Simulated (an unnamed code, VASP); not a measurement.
# Mg (Mg slab): VASP beside the unnamed code

Wanted: the spread between two codes on one cell, functional and k mesh. The structure shown is the end of the VASP relaxation below.

Program: the unnamed code. Level of theory: plane waves, with VASP 6.6.1 beside it; single point at PBE with D3(BJ). Results are calculated unless marked as measured.

### 1. The structure

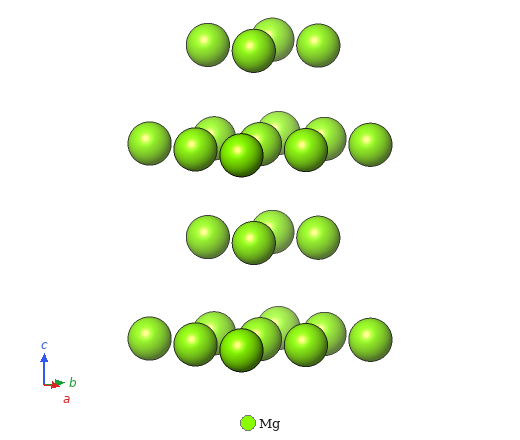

Start, viewed from the side, with the c axis up; magnesium green. Some periodic images of atoms are drawn too.

The cell holds 16 atoms: 16 Mg. Cell: a = 6.055 Å, b = 6.055 Å, c = 31.535 Å, α = 90.0°, β = 90.0°, γ = 120.0°. It derives from Mg. Vacuum lies along c.

As a file:

```xyz
16
Lattice="5.2435 3.0273 0.0000 -5.2435 3.0273 0.0000 0.0000 0.0000 31.5346" Properties=species:S:1:pos:R:3
Mg    0.0000    0.0000    8.0000
Mg   -2.6217    1.5137    8.0000
Mg    2.6217    1.5137    8.0000
Mg    0.0000    3.0273    8.0000
Mg   -0.8739    1.5137   10.7310
Mg   -3.4957    3.0273   10.7310
Mg    1.7478    3.0273   10.7310
Mg   -0.8739    4.5410   10.7310
Mg    0.0000    0.0000   13.3317
Mg   -2.6217    1.5137   13.3317
Mg    2.6217    1.5137   13.3317
Mg    0.0000    3.0273   13.3317
Mg   -0.8739    1.5137   15.9848
Mg   -3.4957    3.0273   15.9848
Mg    1.7478    3.0273   15.9848
Mg   -0.8739    4.5410   15.9848
```

### 2. VASP: relaxation, PBE with D3(BJ)

This run makes the geometry at which the two programs are then compared.

Lines of VASP's logs that name or quote its potential files are left out.

Input file INCAR:

```
SYSTEM = Mg
PREC = Normal
ENCUT = 330
EDIFF = 1E-05
NELM = 120
ISMEAR = 1
SIGMA = 0.1
LREAL = Auto
ALGO = Fast
GGA = PE
IVDW = 12
NBANDS = 32
LASPH = .TRUE.
LORBIT = 11
LWAVE = .FALSE.
LCHARG = .FALSE.
KPAR = 4
IBRION = 2
NSW = 30
ISIF = 2
EDIFFG = -0.03
POTIM = 0.4
MAXMIX = 40
IDIPOL = 3
LDIPOL = .TRUE.
DIPOL = 0.5 0.5 0.384
```

Input file POSCAR:

```
Mg
1.0
    5.2434753400      3.0273218990      0.0000000000
   -5.2434753400      3.0273218990      0.0000000000
    0.0000000000      0.0000000000     31.5346337620
Mg
16
Selective dynamics
Direct
    0.0000000000      0.0000000000      0.2536893260  F F F
    0.0000000000      0.5000000000      0.2536893260  F F F
    0.5000000000      0.0000000000      0.2536893260  F F F
    0.5000000000      0.5000000000      0.2536893260  F F F
    0.1666666670      0.3333333330      0.3402914270  F F F
    0.1666666670      0.8333333330      0.3402914270  F F F
    0.6666666670      0.3333333330      0.3402914270  F F F
    0.6666666670      0.8333333330      0.3402914270  F F F
    0.0000000000      0.0000000000      0.4268935270  T T T
    0.0000000000      0.5000000000      0.4268935270  T T T
    0.5000000000      0.0000000000      0.4268935270  T T T
    0.5000000000      0.5000000000      0.4268935270  T T T
    0.1666666670      0.3333333330      0.5134956270  T T T
    0.1666666670      0.8333333330      0.5134956270  T T T
    0.6666666670      0.3333333330      0.5134956270  T T T
    0.6666666670      0.8333333330      0.5134956270  T T T
```

Input file KPOINTS:

```
Automatic mesh
0
Gamma
6 6 1
0 0 0
```

Potentials, in the order of the species: Mg (PBE family, release 64).

Command:

```console
$ mpirun -np 4 vasp_std
```

Numbers of over 12 decimals in the logs are rounded to 6 here.

The log of the run:

```text
[banner, memory and clock lines left out]
running    4 mpi-ranks, on    1 nodes
 distrk:  each k-point on    1 cores,    4 groups
 distr:  one band on    1 cores,    1 groups

 POSCAR found type information on POSCAR Mg
 POSCAR found :  1 types and      16 ions
 LDA part: xc-table for (Slater+PW92), standard interpolation
 POSCAR, INCAR and KPOINTS ok, starting setup
 FFT: planning ... GRIDC
 FFT: planning ... GRID_SOFT
 FFT: planning ... GRID
 WAVECAR not read
 entering main loop
       N       E                     dE             d eps       ncg     rms          rms(c)
DAV:   1     0.633726806197E+02    0.63373E+02   -0.59827E+03   448   0.448E+02
DAV:   2    -0.180221285039E+02   -0.81395E+02   -0.75073E+02   648   0.838E+01
DAV:   3    -0.220128459054E+02   -0.39907E+01   -0.38562E+01   576   0.185E+01
DAV:   4    -0.221306371654E+02   -0.11779E+00   -0.11773E+00   648   0.380E+00
DAV:   5    -0.221339714014E+02   -0.33342E-02   -0.33341E-02   656   0.648E-01    0.305E+00
RMM:   6    -0.216374034482E+02    0.49657E+00   -0.38356E-01   459   0.869E-01    0.196E+00
RMM:   7    -0.215452510355E+02    0.92152E-01   -0.11555E-01   463   0.729E-01    0.117E+00
RMM:   8    -0.215162402027E+02    0.29011E-01   -0.11382E-01   464   0.760E-01    0.364E-01
RMM:   9    -0.215051415239E+02    0.11099E-01   -0.98108E-03   466   0.316E-01    0.255E-01
RMM:  10    -0.215001743429E+02    0.49672E-02   -0.85621E-03   460   0.237E-01    0.715E-02
RMM:  11    -0.214988913997E+02    0.12829E-02   -0.11302E-03   477   0.110E-01    0.488E-02
RMM:  12    -0.214984609498E+02    0.43045E-03   -0.13890E-03   468   0.826E-02    0.257E-02
RMM:  13    -0.214984941575E+02   -0.33208E-04   -0.43942E-04   441   0.499E-02    0.221E-02
RMM:  14    -0.214985965375E+02   -0.10238E-03   -0.28084E-04   443   0.370E-02    0.739E-03
RMM:  15    -0.214988600788E+02   -0.26354E-03   -0.12878E-04   416   0.243E-02    0.801E-03
RMM:  16    -0.214990691786E+02   -0.20910E-03   -0.41130E-05   411   0.168E-02    0.221E-03
RMM:  17    -0.214991551782E+02   -0.86000E-04   -0.62118E-06   310   0.854E-03    0.121E-03
RMM:  18    -0.214992232652E+02   -0.68087E-04   -0.34051E-06   268   0.543E-03    0.593E-04
RMM:  19    -0.214992557348E+02   -0.32470E-04   -0.16453E-06   227   0.423E-03    0.401E-04
RMM:  20    -0.214992593284E+02   -0.35935E-05   -0.30900E-07   188   0.306E-03
   1 F= -.25319349E+02 E0= -.25314949E+02  d E =-.253193E+02
[...]
2 F= -.25321934E+02 E0= -.25317572E+02  d E =-.258490E-02
[...]
3 F= -.25329475E+02 E0= -.25325252E+02  d E =-.101262E-01
[...]
4 F= -.25343322E+02 E0= -.25339484E+02  d E =-.239732E-01
[...]
5 F= -.25366144E+02 E0= -.25363312E+02  d E =-.467955E-01
[...]
6 F= -.25387580E+02 E0= -.25386170E+02  d E =-.682316E-01
[...]
7 F= -.25387624E+02 E0= -.25386263E+02  d E =-.682756E-01
 curvature: -20.78 expect dE=-0.787E-02 dE for cont linesearch -0.392E-05
 trial: gam= 0.15442 g(F)=  0.379E-03 g(S)=  0.000E+00 ort =-0.221E-04 (trialstep = 0.103E+02)
 search vector abs. value=  0.434E-03
 bond charge predicted
       N       E                     dE             d eps       ncg     rms          rms(c)
DAV:   1    -0.214916824227E+02   -0.10543E-03   -0.82811E-02   488   0.111E+00    0.788E-02
RMM:   2    -0.214909323578E+02    0.75006E-03   -0.44987E-03   468   0.266E-01    0.121E-01
RMM:   3    -0.214910116976E+02   -0.79340E-04   -0.11229E-03   485   0.126E-01    0.302E-02
RMM:   4    -0.214912477064E+02   -0.23601E-03   -0.57715E-04   487   0.762E-02    0.503E-02
RMM:   5    -0.214912696438E+02   -0.21937E-04   -0.53700E-05   442   0.320E-02    0.333E-02
RMM:   6    -0.214912840046E+02   -0.14361E-04   -0.38776E-05   406   0.210E-02    0.164E-02
RMM:   7    -0.214912868405E+02   -0.28359E-05   -0.94211E-06   307   0.139E-02
   8 F= -.25388585E+02 E0= -.25387148E+02  d E =-.960744E-03
 trial-energy change:   -0.000961  1 .order   -0.001010   -0.003859    0.001839
 step:   6.8418(harm=  6.9602)  dis= 0.00159  next Energy=   -25.388894 (dE=-0.127E-02)
 reached required accuracy - stopping structural energy minimisation
```

Parts of OUTCAR (step 2):

```text
ion  position               nearest neighbor table
   1  0.000  0.000  0.254-   4 3.03   4 3.03   2 3.03   2 3.03   3 3.03   3 3.03   8 3.24   5 3.24
                             6 3.24
   2  0.000  0.500  0.254-   3 3.03   3 3.03   4 3.03   1 3.03   4 3.03   1 3.03   7 3.24   6 3.24
                             5 3.24
   3  0.500  0.000  0.254-   2 3.03   2 3.03   4 3.03   4 3.03   1 3.03   1 3.03   7 3.24   6 3.24
                             8 3.24
   4  0.500  0.500  0.254-   1 3.03   1 3.03   3 3.03   3 3.03   2 3.03   2 3.03   8 3.24   5 3.24
                             7 3.24
   5  0.167  0.333  0.340-   8 3.03   8 3.03   6 3.03   6 3.03   7 3.03   7 3.03  12 3.24   9 3.24
                            10 3.24   4 3.24   1 3.24   2 3.24
   6  0.167  0.833  0.340-   7 3.03   7 3.03   8 3.03   5 3.03   8 3.03   5 3.03  11 3.24  10 3.24
                             9 3.24   3 3.24   2 3.24   1 3.24
   7  0.667  0.333  0.340-   6 3.03   6 3.03   8 3.03   8 3.03   5 3.03   5 3.03  11 3.24  10 3.24
                            12 3.24   3 3.24   2 3.24   4 3.24
   8  0.667  0.833  0.340-   5 3.03   5 3.03   7 3.03   7 3.03   6 3.03   6 3.03  12 3.24   9 3.24
                            11 3.24   4 3.24   1 3.24   3 3.24
   9  0.000  0.000  0.427-  12 3.03  12 3.03  10 3.03  10 3.03  11 3.03  11 3.03  16 3.24   8 3.24
                             5 3.24  13 3.24   6 3.24  14 3.24
  10  0.000  0.500  0.427-  11 3.03  11 3.03  12 3.03   9 3.03  12 3.03   9 3.03  15 3.24   7 3.24
                             6 3.24  14 3.24  13 3.24   5 3.24
  11  0.500  0.000  0.427-  10 3.03  10 3.03  12 3.03  12 3.03   9 3.03   9 3.03  15 3.24   7 3.24
                             6 3.24  14 3.24  16 3.24   8 3.24
  12  0.500  0.500  0.427-   9 3.03   9 3.03  11 3.03  11 3.03  10 3.03  10 3.03  16 3.24   8 3.24
                             5 3.24  13 3.24   7 3.24  15 3.24
  13  0.167  0.333  0.513-  16 3.03  16 3.03  14 3.03  14 3.03  15 3.03  15 3.03   9 3.24  12 3.24
                            10 3.24
  14  0.167  0.833  0.513-  15 3.03  15 3.03  16 3.03  13 3.03  16 3.03  13 3.03  10 3.24  11 3.24
                             9 3.24
  15  0.667  0.333  0.513-  14 3.03  14 3.03  16 3.03  16 3.03  13 3.03  13 3.03  10 3.24  11 3.24
                            12 3.24
  16  0.667  0.833  0.513-  13 3.03  13 3.03  15 3.03  15 3.03  14 3.03  14 3.03   9 3.24  12 3.24
                            11 3.24

  LATTYP: Found a hexagonal cell.
 ALAT       =     6.0546437981
 C/A-ratio  =     5.2083383951

 Subroutine GETGRP returns: Found 12 space group operations
 (whereof  6 operations were pure point group operations)

The static configuration has the point symmetry C_3v.
 The point group associated with its full space group is D_3d.

 Found      7 irreducible k-points:

   k-points           NKPTS =      7   k-points in BZ     NKDIM =      7   number of bands    NBANDS=     32

   dimension x,y,z NGX =    28 NGY =   28 NGZ =  140
   dimension x,y,z NGXF=    56 NGYF=   56 NGZF=  280

   ENCUT  =  330.0 eV  24.25 Ry    4.92 a.u.   8.97  8.97 46.71*2*pi/ulx,y,z

   NELECT =      32.0000    total number of electrons

 k-points in reciprocal lattice and weights: Automatic mesh
   0.00000000  0.00000000  0.00000000       0.028
   0.16666667  0.00000000  0.00000000       0.167
   0.33333333 -0.00000000  0.00000000       0.167
   0.50000000 -0.00000000  0.00000000       0.083
   0.16666667  0.16666667  0.00000000       0.167
   0.33333333  0.16666667  0.00000000       0.333
   0.33333333  0.33333333  0.00000000       0.056

 Edisp (eV)   -3.89605

 dipolmoment           0.000000      0.000000      0.003547 electrons x Angstroem

 average (electrostatic) potential at core
       1 -43.2821       2 -43.2821       3 -43.2821       4 -43.2821       5 -43.0530
       6 -43.0530       7 -43.0530       8 -43.0530       9 -43.0186      10 -43.0186
      11 -43.0186      12 -43.0186      13 -43.2458      14 -43.2458      15 -43.2458
      16 -43.2458

 E-fermi :  -1.3231

 k-point     1 :       0.0000    0.0000    0.0000
  band No.  band energies     occupation
    ...
     13      -2.4940      2.00000
     14      -2.4940      2.00000
     15      -2.2994      2.00000
     16      -2.2994      2.00000
     17      -2.2994      2.00000
     18      -1.1348     -0.02295
     19      -1.1348     -0.02295
     20      -1.1348     -0.02295
     21      -0.8649     -0.00000
     22      -0.8649     -0.00000
    ...

 k-point     2 :       0.1667    0.0000    0.0000
  band No.  band energies     occupation
    ...
     13      -2.1565      2.00000
     14      -2.1565      2.00000
     15      -2.0672      2.00000
     16      -2.0672      2.00000
     17      -1.5834      2.00144
     18      -1.0592     -0.00122
     19      -1.0592     -0.00122
     20      -0.6129     -0.00000
     21      -0.5232     -0.00000
     22      -0.3471     -0.00000
    ...

 k-point     3 :       0.3333   -0.0000    0.0000
  band No.  band energies     occupation
    ...
     11      -3.4705      2.00000
     12      -2.3660      2.00000
     13      -2.3660      2.00000
     14      -2.3535      2.00000
     15      -2.2821      2.00000
     16      -1.1785     -0.05994
     17      -1.1784     -0.05993
     18      -0.5881     -0.00000
     19      -0.2271     -0.00000
     20      -0.2271     -0.00000
    ...

 Edisp (eV)   -3.89730

  Total       4.59394     4.59394    -1.11528     0.00000     0.00000     0.00000
  in kB       7.35191     7.35191    -1.78484     0.00000     0.00000     0.00000
  external pressure =        4.31 kB  Pullay stress =        0.00 kB

  energy-cutoff  :      330.00
  volume of cell :     1001.14
      direct lattice vectors                 reciprocal lattice vectors
     5.243475340  3.027321899  0.000000000     0.095356604  0.165162482  0.000000000
    -5.243475340  3.027321899  0.000000000    -0.095356604  0.165162482  0.000000000
     0.000000000  0.000000000 31.534633762     0.000000000  0.000000000  0.031711166

 POSITION                                       TOTAL-FORCE (eV/Angst)
 -----------------------------------------------------------------------------------
      0.00000      0.00000      8.00000        -0.000000      0.000000      0.101632
     -2.62174      1.51366      8.00000        -0.000000      0.000000      0.101632
      2.62174      1.51366      8.00000        -0.000000      0.000000      0.101632
      0.00000      3.02732      8.00000        -0.000000      0.000000      0.101632
     -0.87391      1.51366     10.73097         0.000000     -0.000000     -0.113521
     -3.49565      3.02732     10.73097         0.000000     -0.000000     -0.113521
      1.74783      3.02732     10.73097         0.000000     -0.000000     -0.113521
     -0.87391      4.54098     10.73097         0.000000     -0.000000     -0.113521
     -5.24348      3.02732     13.33169         0.000000      0.000000      0.020965
     -2.62174      1.51366     13.33169        -0.000000      0.000000      0.020965
      2.62174      1.51366     13.33169        -0.000000      0.000000      0.020965
      0.00000      3.02732     13.33169        -0.000000      0.000000      0.020965
     -0.87391      1.51366     15.98479         0.000000     -0.000000     -0.009076
     -3.49565      3.02732     15.98479        -0.000000      0.000000     -0.009076
      1.74783      3.02732     15.98479        -0.000000     -0.000000     -0.009076
     -0.87391      4.54098     15.98479        -0.000000      0.000000     -0.009076
 -----------------------------------------------------------------------------------
    total drift:                                0.000045     -0.000002     -0.002011

  FREE ENERGIE OF THE ION-ELECTRON SYSTEM (eV)
  ---------------------------------------------------
  free  energy   TOTEN  =       -25.3885851409 eV

  energy  without entropy=      -25.3842740816  energy(sigma->0) =      -25.38714812

 reached required accuracy - stopping structural energy minimisation

 vacuum level on the upper side and lower side of the slab         2.272         2.272

 total charge
# of ion       s       p       d       tot
------------------------------------------
    1        0.221   0.127   0.009   0.356
    2        0.221   0.127   0.009   0.356
    3        0.221   0.127   0.009   0.356
    4        0.221   0.127   0.009   0.356
    5        0.216   0.143   0.013   0.372
    6        0.216   0.143   0.013   0.372
    7        0.216   0.143   0.013   0.372
    8        0.216   0.143   0.013   0.372
    9        0.217   0.145   0.013   0.375
   10        0.217   0.145   0.013   0.375
   11        0.217   0.145   0.013   0.375
   12        0.217   0.145   0.013   0.375
   13        0.221   0.129   0.009   0.359
   14        0.221   0.129   0.009   0.359
   15        0.221   0.129   0.009   0.359
   16        0.221   0.129   0.009   0.359
--------------------------------------------------
tot          3.497   2.176   0.176   5.850

[... 3 further parts left out ...]
```

CONTCAR:

```
Mg
   1.00000000000000
     5.2434753399999998    3.0273218989999999    0.0000000000000000
    -5.2434753399999998    3.0273218989999999    0.0000000000000000
     0.0000000000000000    0.0000000000000000   31.5346337619999986
  Mg
    16
Selective dynamics
Direct
     0.0000000000000000    0.0000000000000000    0.2536893259999999   F   F   F
     0.0000000000000000    0.5000000000000000    0.2536893259999999   F   F   F
     0.5000000000000000    0.0000000000000000    0.2536893259999999   F   F   F
     0.5000000000000000    0.5000000000000000    0.2536893259999999   F   F   F
     0.1666666670000012    0.3333333329999988    0.3402914269999968   F   F   F
     0.1666666670000012    0.8333333329999988    0.3402914269999968   F   F   F
     0.6666666670000012    0.3333333329999988    0.3402914269999968   F   F   F
     0.6666666670000012    0.8333333329999988    0.3402914269999968   F   F   F
     0.0000000000000000    1.0000000000000000    0.4227634518731720   T   T   T
     0.0000000000000000    0.5000000000000000    0.4227634518731720   T   T   T
     0.5000000000000000    0.0000000000000000    0.4227634518731720   T   T   T
     0.5000000000000000    0.5000000000000000    0.4227634518731720   T   T   T
     0.1666666670000012    0.3333333329999988    0.5068963667914822   T   T   T
     0.1666666670000012    0.8333333329999988    0.5068963667914822   T   T   T
     0.6666666670000012    0.3333333329999988    0.5068963667914822   T   T   T
     0.6666666670000012    0.8333333329999988    0.5068963667914822   T   T   T
```

(Continued in part 2 of 2.)

[Lines on the potential files, build, host, timing and source positions are cut from VASP's logs without a mark.]

[Logs are printed without paths, hosts, clocks, repeated set-up lines and the standing remarks that a program may print on its own settings, such as how far it seeks lower states.]

[Hosts, paths, dates, database ids (printed as entryN), source tags and the programs' standing remarks are cut or masked in the printed files.]
